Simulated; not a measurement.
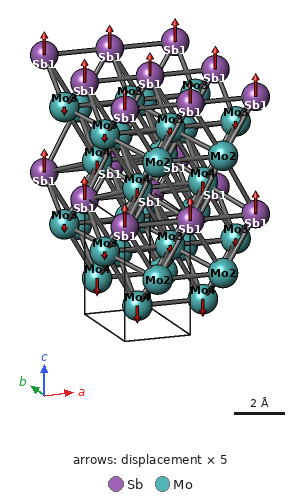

A relaxation of crystalline SbMo3 (a generated structure, set up in Pmm2). The starting structure is drawn; red arrows show the displacements (the part carried along by the change of the cell is left out), magnified 5 times.

Style: ball-and-stick. Shown: the cell of the calculation, repeated 2 × 2 × 2 with one cell outlined, slightly off an axis.

The start is a swapped structure.

Computed with DFT, PAW plane waves, PBEsol, spin-orbit.

Input
```yaml
crystal:
  lattice:
    - [2.84594839, 0.0, 0.0]
    - [0.0, 4.56789853, 0.0]
    - [0.0, 0.0, 4.93310395]
  atoms:
    - { symbol: Sb, position: [0.0, 0.0, 0.97512] }
    - { symbol: Mo, position: [0.5, 0.0, 0.5], spin: 2, spin_axis: [0.0, 0.0, 1.0] }
    - { symbol: Mo, position: [0.0, 0.5, 0.64808], spin: 2, spin_axis: [0.0, 0.0, 1.0] }
    - { symbol: Mo, position: [0.5, 0.5, 0.16016], spin: 2, spin_axis: [0.0, 0.0, 1.0] }
  symmetry: { tolerance: 0.0003 }
kpoints:
  mp_grid: { grid: [6, 4, 4], shift: [0, 0, 0] }
magnetization:
  noncollinear: true
  spin_orbit: true
scf:
  occupations: { method: fermi_dirac }
  lower_state_search: "off"
hamiltonian:
  pseudopotentials: { kind: paw_fr }
  xc: pbesol
basis:
  ecutwfc: 420
  fft_grid_basis: typed
relax:
  max_steps: 60
  cell: { p_target: 0.0 }
  f_tol: 0.03
output:
  forces: true
  stress: true
  eigenvalues: true
  bader: true
  populations: true
  elf: true
  write_potential: true
  volumetric_format: npy
  dos:
    e_range: [-12, 8]
    de: 0.05
    projected: { site_lists: { Mo: [Mo], Sb: [Sb] } }
    method: { smearing: { sigma: 0.1, scheme: gaussian } }
  write_density: true
checkpoint:
  read: saved_state
```

Launched with:
```bash
dft run input.yaml --threads 2 --pin off --max-ram 3584MiB --backend cpu --events-out ev --progress --plain --runs-dir out
```

Q: What happened in the run?

A: The largest move relative to the cell is that of Sb1, 0.20 Å along +c. Largest moves by element: Sb 0.20 Å, Mo 0.15 Å. The drawn cell changes as follows: a 2.846 → 3.237 Å (+13.7 %), b 4.568 → 4.617 Å (+1.1 %), c 4.933 → 4.411 Å (−10.6 %); the volume changes by +2.8 %. Some distances before and after: Sb1–Mo3 4.030 → 3.548 Å, Mo2–Mo2 2.846 → 3.237 Å, Sb1–Sb1 2.846 → 3.237 Å, Sb1–Mo2 2.955 → 2.684 Å. The space group stays Pmm2 (No. 25). The energy falls by 192 meV per atom in 13 accepted moves (16 points after the start). Largest force component: 1.8 eV/Å at the start, 0.0023 eV/Å at the end. Pressure: 7.83 GPa at the start and 0.01 GPa at the end. The line search rejected the trial step at point 9 of the run, counted from 0. At 2 points the geometry stayed and the basis and grid were re-selected for the new cell (energy shift of 1.1 meV per atom at most each time). The program noted that the starting moments weren't kept. The run took 7.2 min on 2 threads of Intel(R) Xeon(R) Platinum 8488C (Sapphire Rapids) (shared host), peak memory 0.86 GiB.
